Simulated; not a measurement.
# Infrared and Raman lines of LaP

LaP, cubic, space group F4̄3m (No. 216); a = 6.547 Å. Zone-centre modes computed with PBEsol by linear response (a plane-wave cutoff of 420 eV and 8 × 8 × 8 k-points), at the computed lattice constants. Each line is drawn with a width of 6 cm⁻¹, chosen for the plot; the lines are those of transverse modes, and the longitudinal ones of polar modes lie higher.

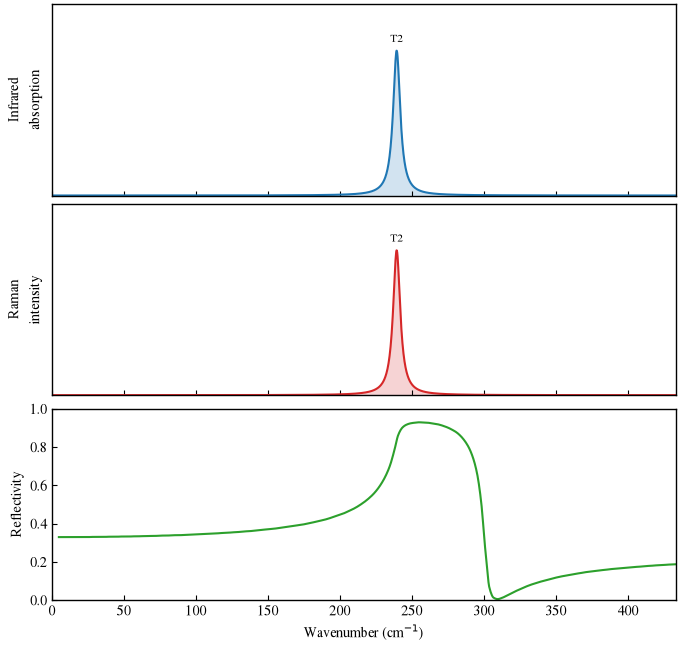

With two atoms in the primitive cell there are 3 optical modes. The two transverse ones lie at 239.6 cm⁻¹; the longitudinal one is lifted by its electric field. The crystal lacks a centre of inversion, which lets a mode appear in both spectra: 240 cm⁻¹. The vibrations raise the dielectric constant from 8.57 (electrons alone) to 13.59. By the Lyddane–Sachs–Teller relation the longitudinal partner of the single infrared mode then lies at 302 cm⁻¹. More than 80 % of the light is reflected from about 240 to 290 cm⁻¹: the reststrahlen band. The reflectivity treats each mode as an oscillator whose damping is assumed to be 2 % of its frequency.

This is a hypothetical crystal: its structure was drawn up for calculations, not measured.

The run (DFPT phonons and Raman tensors, PBEsol, LaP, 2 atoms, k-mesh 8×8×8, cutoff 420 eV) took 60 s on 4 threads of Arm Neoverse V2, shared host.
